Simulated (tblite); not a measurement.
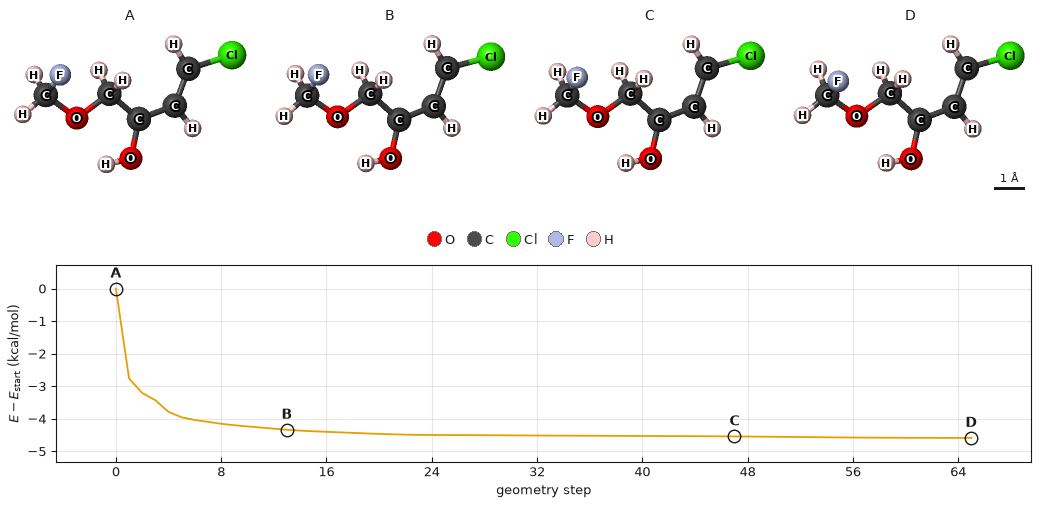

Frames of a relaxation of C5H7ClFO2 (multiplicity 2), marked on the history of the run. A ball-and-stick model, seen from a free direction.

Method: tblite, GFN2-xTB geometry optimisation, gas phase. 

**What happens along the run?**

The largest move after the best rigid fit is that of the F atom, 0.28 Å. Largest moves by element: F 0.28 Å, H 0.26 Å, O 0.08 Å, C 0.06 Å, Cl 0.06 Å. Among the contacts that change: C–O 1.427 → 1.365 Å, C–C 1.429 → 1.379 Å, C–C 1.335 → 1.373 Å, C–F 1.348 → 1.374 Å. Among the angles between lasting bonds that change: C–O–C 110.8° → 114.6°, F–C–H 109.6° → 105.9°, Cl–C–H 111.5° → 114.6°. The energy falls by 4.59 kcal/mol in 65 geometry steps. The run took 0.4 s on 1 thread of Arm Neoverse V2 (shared host). From step 0 to 13: an H atom moves most (0.09 Å), energy −4.34 kcal/mol. From step 13 to 47: the F atom moves most (0.13 Å), energy −0.20 kcal/mol. From step 47 to 65: the F atom moves most (0.14 Å), energy −0.05 kcal/mol.

| step | E − E(0), kcal/mol |
| --- | --- |
| 0 | 0.00 |
| 1 | -2.76 |
| 2 | -3.21 |
| 3 | -3.43 |
| 4 | -3.79 |
| 5 | -3.95 |
| 6 | -4.04 |
| 7 | -4.09 |
| 8 | -4.15 |
| 9 | -4.20 |
| 10 | -4.23 |
| 13 | -4.34 |
| 16 | -4.40 |
| 19 | -4.45 |
| 22 | -4.49 |
| 24 | -4.50 |
| 27 | -4.50 |
| 30 | -4.51 |
| 33 | -4.52 |
| 36 | -4.52 |
| 39 | -4.53 |
| 42 | -4.53 |
| 45 | -4.54 |
| 48 | -4.55 |
| 51 | -4.56 |
| 53 | -4.56 |
| 56 | -4.58 |
| 59 | -4.58 |
| 62 | -4.59 |
| 65 | -4.59 |
